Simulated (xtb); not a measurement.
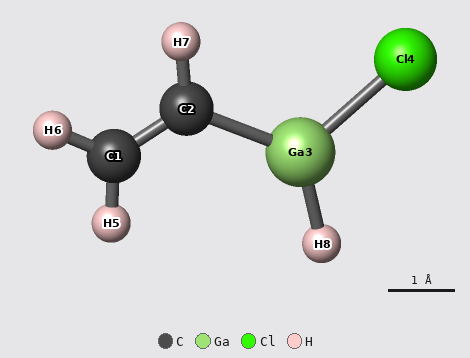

**Figure 1.** The structure (ball-and-stick view, seen at a tilt; atoms are numbered from 1 in the order of the input). Sticks mark near contacts. Bond lengths as drawn: Cl–Ga 2.16 Å, C–C 1.33 Å, C–Ga 1.99 Å, C–H 1.09 to 1.10 Å and Ga–H 1.54 Å.

**C2H4ClGa: frequency calculation**

The run: frequency calculation of C2H4ClGa. Method and program: GFN1-xTB (xtb 6.7.1 later snapshot).

The geometry was optimised with GFN1-xTB.

## Input (coord)
```
$coord
     -0.748520517964      2.717690728869      0.467952880241  c
      0.853457009665      0.840153337747     -0.051665112247  c
     -0.135833513838     -2.771566820682     -0.312598495536  ga
      2.895324984584     -5.351005186274     -1.188221992642  cl
     -2.751554621023      2.415618007848      0.795140061459  h
     -0.146340391091      4.678583939348      0.597342427994  h
      2.828371987989      1.388703037204     -0.344383688952  h
     -2.794886041060     -3.918158146799      0.036452816944  h
$end
```

## File xcontrol
```
$hess
   step=0.001
$end
```

Machine: 1 thread of Arm Neoverse V1, 24 GiB of memory available, shared host.

Run as:
```bash
xtb --gfn 1 --input xcontrol --hess --parallel 1 -- coord | tee xtb.out
```

## What the program printed
```
* xtb version 6.7.1
   ID    Z sym.   atoms
    1    6 c      1, 2
    2   31 ga     3
    3   17 cl     4
    4    1 h      5-8

           -------------------------------------------------
          |                Calculation Setup                |
           -------------------------------------------------

          program call               : xtb --gfn 1 --input xcontrol --hess --parallel 1 -- coord
          coordinate file            : coord
          omp threads                :                     1

           -------------------------------------------------
          |                 G F N 1 - x T B                 |
           -------------------------------------------------

      * Hamiltonian:
        H0-scaling (s, p, d)           1.850000    2.250000    2.000000
        zeta-weighting                 0.000000
      * Dispersion:
        s8                             2.400000
        a1                             0.630000
        a2                             5.000000
        s9                             0.000000
      * Repulsion:
        kExp                           1.500000
        rExp                           1.000000
      * Coulomb:
        alpha                          2.000000
        third order                    atomic
        anisotropic                    false
      * Halogen bond correction:
        rad-scale                      1.300000
        damping                        0.440000

          ...................................................
          :                      SETUP                      :
          :.................................................:
          :  # basis functions                  36          :
          :  # atomic orbitals                  34          :
          :  # shells                           18          :
          :  # electrons                        22          :
          :  # halogen bonds                     0          :
          :  max. iterations                   250          :
          :  Hamiltonian                  GFN1-xTB          :
          :  restarted?                      false          :
          :  GBSA solvation                  false          :
          :  PC potential                    false          :
          :  electronic temp.          300.0000000     K    :
          :  accuracy                    1.0000000          :
          :  -> integral cutoff          0.2500000E+02      :
          :  -> integral neglect         0.1000000E-07      :
          :  -> SCF convergence          0.1000000E-05 Eh   :
          :  -> wf. convergence          0.2000000E-04 e    :
          :  Broyden damping             0.4000000          :
          :  net charge                          0          :
          :  unpaired electrons                  0          :
          ...................................................

 iter      E             dE          RMSdq      gap      omega  full diag
   1    -12.0655481 -0.120655E+02  0.725E+00    4.97       0.0  T
   2    -12.0854016 -0.198534E-01  0.441E+00    4.53       1.0  T
   3    -12.0855411 -0.139533E-03  0.544E-01    4.41       1.0  T
   4    -12.0861894 -0.648321E-03  0.140E-01    4.47       1.0  T
   5    -12.0862574 -0.680367E-04  0.335E-02    4.47       1.1  T
   6    -12.0862596 -0.218540E-05  0.753E-03    4.48       4.7  T
   7    -12.0862598 -0.188602E-06  0.806E-04    4.47      43.9  T
   8    -12.0862598 -0.596842E-09  0.179E-04    4.47     197.7  T
   9    -12.0862598 -0.139568E-10  0.415E-05    4.47     851.5  T

   *** convergence criteria satisfied after 9 iterations ***

         #    Occupation            Energy/Eh            Energy/eV
      -------------------------------------------------------------
         1        2.0000           -0.8984034             -24.4468
       ...           ...                  ...                  ...
         5        2.0000           -0.5424434             -14.7606
         6        2.0000           -0.5079845             -13.8230
         7        2.0000           -0.4761696             -12.9572
         8        2.0000           -0.4740016             -12.8982
         9        2.0000           -0.4657692             -12.6742
        10        2.0000           -0.4554842             -12.3944
        11        2.0000           -0.4299315             -11.6990 (HOMO)
        12                         -0.2655102              -7.2249 (LUMO)
        13                         -0.1954420              -5.3182
        14                         -0.1561410              -4.2488
        15                         -0.1376219              -3.7449
        16                         -0.1071138              -2.9147
       ...                                ...                  ...
        34                          0.8925058              24.2863
      -------------------------------------------------------------
                  HL-Gap            0.1644213 Eh            4.4741 eV
             Fermi-level           -0.3477208 Eh           -9.4620 eV

 SCC (total)                   0 d,  0 h,  0 min,  0.006 sec
 SCC setup                      ...        0 min,  0.000 sec (  1.065%)
 Dispersion                     ...        0 min,  0.000 sec (  0.408%)
 classical contributions        ...        0 min,  0.000 sec (  0.097%)
 integral evaluation            ...        0 min,  0.001 sec ( 23.557%)
 iterations                     ...        0 min,  0.002 sec ( 34.751%)
 molecular gradient             ...        0 min,  0.002 sec ( 37.695%)
 printout                       ...        0 min,  0.000 sec (  2.229%)

         :::::::::::::::::::::::::::::::::::::::::::::::::::::
         ::                     SUMMARY                     ::
         :::::::::::::::::::::::::::::::::::::::::::::::::::::
         :: total energy             -11.971564171749 Eh    ::
         :: gradient norm              0.000067124518 Eh/a0 ::
         :: HOMO-LUMO gap              4.474129995738 eV    ::
         ::.................................................::
         :: SCC energy               -12.086259815741 Eh    ::
         :: -> electrostatic           0.004411819101 Eh    ::
         :: repulsion energy           0.117088040356 Eh    ::
         :: dispersion energy         -0.002392396364 Eh    ::
         :: halogen bond corr.         0.000000000000 Eh    ::
         :: add. restraining           0.000000000000 Eh    ::
         :: total charge               0.000000000000 e     ::
         :::::::::::::::::::::::::::::::::::::::::::::::::::::

           -------------------------------------------------
          |                Numerical Hessian                |
           -------------------------------------------------
step length          :   0.00100
SCC accuracy         :   0.30000
Hessian scale factor :   1.00000
frozen atoms in %    :   0.00000    0
RMS gradient         :   0.00007
estimated CPU  time      0.00 min

writing file <hessian>, containing the non-mass-weighted Hessian matrix in atomic units (Eₕ/Bohr²).

 projected vibrational frequencies (cm⁻¹)
eigval :       -0.00    -0.00    -0.00    -0.00     0.00     0.00
eigval :       59.45    94.59   246.13   325.86   383.26   438.59
eigval :      534.49   605.21   904.47   977.11  1030.76  1245.83
eigval :     1391.94  1630.84  1941.51  2965.77  3045.22  3079.79
           -------------------------------------------------
          |                Property Printout                |
           -------------------------------------------------

    * Orbital Energies and Occupations

         #    Occupation            Energy/Eh            Energy/eV
      -------------------------------------------------------------
         1        2.0000           -0.8984022             -24.4468
         2        2.0000           -0.6427739             -17.4908
         3        2.0000           -0.5931395             -16.1401
         4        2.0000           -0.5679146             -15.4537
         5        2.0000           -0.5424433             -14.7606
         6        2.0000           -0.5079842             -13.8230
         7        2.0000           -0.4761691             -12.9572
         8        2.0000           -0.4740009             -12.8982
         9        2.0000           -0.4657688             -12.6742
        10        2.0000           -0.4554839             -12.3943
        11        2.0000           -0.4299314             -11.6990 (HOMO)
        12                         -0.2655100              -7.2249 (LUMO)
        13                         -0.1954419              -5.3182
        14                         -0.1561410              -4.2488
        15                         -0.1376215              -3.7449
        16                         -0.1071140              -2.9147
        17                         -0.0807276              -2.1967
        18                         -0.0674988              -1.8367
        19                         -0.0601642              -1.6372
        20                         -0.0358329              -0.9751
        21                         -0.0351540              -0.9566
        22                         -0.0337712              -0.9190
       ...                                ...                  ...
        34                          0.8925057              24.2863
      -------------------------------------------------------------
                  HL-Gap            0.1644214 Eh            4.4741 eV
             Fermi-level           -0.3477207 Eh           -9.4620 eV

  Mulliken/CM5 charges         n(s)   n(p)   n(d)
     1     -0.03137 -0.13147   1.056  2.975  0.000
     2     -0.12306 -0.17128   1.109  3.014  0.000
     3      0.37048  0.29294   1.243  1.054  0.333
     4     -0.21475 -0.20729   1.890  5.331 -0.006
     5      0.02809  0.08115   0.972  0.000  0.000
     6      0.03019  0.08206   0.970  0.000  0.000
     7      0.03713  0.09199   0.963  0.000  0.000
     8     -0.09672 -0.03812   1.097  0.000  0.000

Wiberg/Mayer (AO) data.
largest (>0.10) Wiberg bond orders for each atom

 ---------------------------------------------------------------------------
     #   Z sym  total        # sym  WBO       # sym  WBO       # sym  WBO
 ---------------------------------------------------------------------------
     1   6      3.996 --     2      1.936     6      0.969     5      0.967
                             3      0.114
     2   6      3.949 --     1      1.936     7      0.948     3      0.921
     3  31      3.157 --     4      1.203     2      0.921     8      0.854
                             1      0.114
     4  17      1.318 --     3      1.203
     5   1      1.007 --     1      0.967
     6   1      1.004 --     1      0.969
     7   1      1.007 --     2      0.948
     8   1      0.994 --     3      0.854
 ---------------------------------------------------------------------------

Topologies differ in total number of bonds
Writing topology from bond orders to xtbtopo.mol

 dipole moment from electron density (au)
     X       Y       Z
  -0.7385   0.9454   0.2521  total (Debye):    3.116

           -------------------------------------------------
          |               Frequency Printout                |
           -------------------------------------------------
 projected vibrational frequencies (cm⁻¹)
eigval :       -0.00    -0.00    -0.00    -0.00     0.00     0.00
eigval :       59.45    94.59   246.13   325.86   383.26   438.59
eigval :      534.49   605.21   904.47   977.11  1030.76  1245.83
eigval :     1391.94  1630.84  1941.51  2965.77  3045.22  3079.79
 reduced masses (amu)
    1:      5.51    2:      5.05    3:     16.02    4:     24.89    5:     23.29    6:      4.87
    7:      2.44    8:      6.13    9:      3.77   10:      1.06   11:     32.16   12:      1.46
   13:      2.67   14:      1.21   15:      1.33   16:      1.15   17:      1.07   18:      1.33
   19:      1.15   20:      5.45   21:      1.03   22:      1.08   23:      1.06   24:      1.11
Molecule has the following symmetry elements: (sigma)
It seems to be the Cs point group
 IR intensities (km·mol⁻¹)
    1:      0.96    2:      0.35    3:      0.03    4:      0.29    5:      0.91    6:      0.71
    7:      1.38    8:      7.40    9:      9.47   10:     32.56   11:    129.13   12:    143.01
   13:    199.28   14:    146.66   15:     22.45   16:     15.61   17:     15.32   18:     18.43
   19:     11.69   20:      9.44   21:    553.46   22:     39.32   23:     44.34   24:     26.84
 Raman intensities (Ä⁴*amu⁻¹)
    1:      0.00    2:      0.00    3:      0.00    4:      0.00    5:      0.00    6:      0.00
    7:      0.00    8:      0.00    9:      0.00   10:      0.00   11:      0.00   12:      0.00
   13:      0.00   14:      0.00   15:      0.00   16:      0.00   17:      0.00   18:      0.00
   19:      0.00   20:      0.00   21:      0.00   22:      0.00   23:      0.00   24:      0.00
 output can be read by thermo (or use thermo option).
 writing <g98.out> molden fake output.
 recommended (thermochemical) frequency scaling factor: 1.0
           -------------------------------------------------
          |             Thermodynamic Functions             |
           -------------------------------------------------

cs  symmetry found (for desy threshold:  0.10E+00) used in thermo

          ...................................................
          :                      SETUP                      :
          :.................................................:
          :  # frequencies                          18      :
          :  # imaginary freq.                       0      :
          :  linear?                             false      :
          :  only rotor calc.                    false      :
          :  symmetry                               cs      :
          :  rotational number                       1      :
          :  scaling factor                  1.0000000      :
          :  rotor cutoff                   50.0000000 cm⁻¹ :
          :  imag. cutoff                  -20.0000000 cm⁻¹ :
          :.................................................:

    mode    ω/cm⁻¹     T·S(HO)/kcal·mol⁻¹    T·S(FR)/kcal·mol⁻¹   T·S(vib)
   ------------------------------------------------------------------------
       1     59.45    -1.33429 ( 66.66%)    -1.00486 ( 33.34%)    -1.22445
       2     94.59    -1.06225 ( 92.76%)    -0.86744 (  7.24%)    -1.04815
       3    246.13    -0.52419 ( 99.83%)    -0.58430 (  0.17%)    -0.52429
   ------------------------------------------------------------------------

   temp. (K)  partition function   enthalpy   heat capacity  entropy
                                   cal/mol     cal/K/mol   cal/K/mol   J/K/mol
 298.15  VIB   31.7                 2226.934     13.598     13.921
         ROT  0.149E+06              888.727      2.981     26.651
         INT  0.472E+07             3115.662     16.578     40.572
         TR   0.470E+26             1481.212      4.968     40.573
         TOT                        4596.8742    21.5465    81.1448   339.5099

       T/K    H(0)-H(T)+PV         H(T)/Eh          T*S/Eh         G(T)/Eh
   ------------------------------------------------------------------------
    298.15    0.732559E-02    0.549412E-01    0.385545E-01    0.163867E-01
   ------------------------------------------------------------------------

         :::::::::::::::::::::::::::::::::::::::::::::::::::::
         ::                  THERMODYNAMIC                  ::
         :::::::::::::::::::::::::::::::::::::::::::::::::::::
         :: total free energy         -11.955177509536 Eh   ::
         ::.................................................::
         :: total energy              -11.971564171755 Eh   ::
         :: zero point energy           0.047615600246 Eh   ::
         :: G(RRHO) w/o ZPVE           -0.031228938026 Eh   ::
         :: G(RRHO) contrib.            0.016386662220 Eh   ::
         :::::::::::::::::::::::::::::::::::::::::::::::::::::

           -------------------------------------------------
          | TOTAL ENERGY              -11.971564171755 Eh   |
          | TOTAL ENTHALPY            -11.916622986253 Eh   |
          | TOTAL FREE ENERGY         -11.955177509536 Eh   |
          | GRADIENT NORM               0.000067040706 Eh/α |
          | HOMO-LUMO GAP               4.474133787846 eV   |
           -------------------------------------------------

------------------------------------------------------------------------
------------------------------------------------------------------------
 total:
 *  cpu-time:     0 d,  0 h,  0 min,  0.244 sec
 * ratio c/w:     1.000 speedup
 SCF:
 *  cpu-time:     0 d,  0 h,  0 min,  0.006 sec
 * ratio c/w:     1.000 speedup
 analytical hessian:
 *  cpu-time:     0 d,  0 h,  0 min,  0.232 sec
 * ratio c/w:     1.000 speedup
```

## File vibspectrum
```
$vibrational spectrum
#  mode     symmetry     wave number   IR intensity    selection rules
#                         cm**(-1)      (km*mol⁻¹)        IR
     1                      -0.00         0.00000          -
     2                      -0.00         0.00000          -
     3                      -0.00         0.00000          -
     4                      -0.00         0.00000          -
     5                       0.00         0.00000          -
     6                       0.00         0.00000          -
     7        a             59.45         1.38354         YES
     8        a             94.59         7.40000         YES
     9        a            246.13         9.47081         YES
    10        a            325.86        32.55519         YES
    11        a            383.26       129.12744         YES
    12        a            438.59       143.00598         YES
    13        a            534.49       199.27913         YES
    14        a            605.21       146.66166         YES
    15        a            904.47        22.45055         YES
    16        a            977.11        15.60801         YES
    17        a           1030.76        15.31521         YES
    18        a           1245.83        18.43143         YES
    19        a           1391.94        11.68721         YES
    20        a           1630.84         9.44002         YES
    21        a           1941.51       553.46051         YES
    22        a           2965.77        39.31572         YES
    23        a           3045.22        44.34002         YES
    24        a           3079.79        26.84402         YES
$end
```

## Standard error
```
normal termination of xtb
```

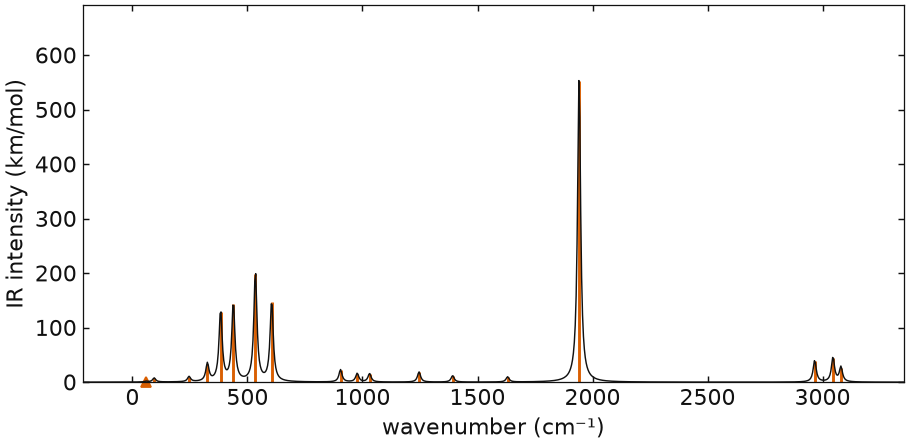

**Figure 2.** Harmonic infrared spectrum, unscaled: sticks (degenerate modes added up, dark ones marked on the axis) with a Lorentzian envelope of 16 cm⁻¹ full width, scaled to the tallest stick. 18 modes from 59 to 3080 cm⁻¹, none imaginary. The strongest line is at 1942 cm⁻¹ (553 km/mol).

## Summary

| quantity | value |
| --- | --- |
| outcome | converged |
| electrons treated | 22 |
| total energy | −11.971564 hartree |
| dispersion energy | −0.002392 hartree |
| basis functions | 36 |
| HOMO | −11.70 eV |
| LUMO | −7.22 eV |
| zero-point energy | 0.047616 hartree |
| dipole moment | 3.12 D |
| wavenumbers, lowest and highest | 59 and 3080 cm⁻¹ |
| peak memory | 0.073 GiB |

## Notes

Settings chosen away from the usual ones: method = gfn1-xtb; task = frequencies; x = {"hess_step": 0.001}; geo = {"prev": "A"}.
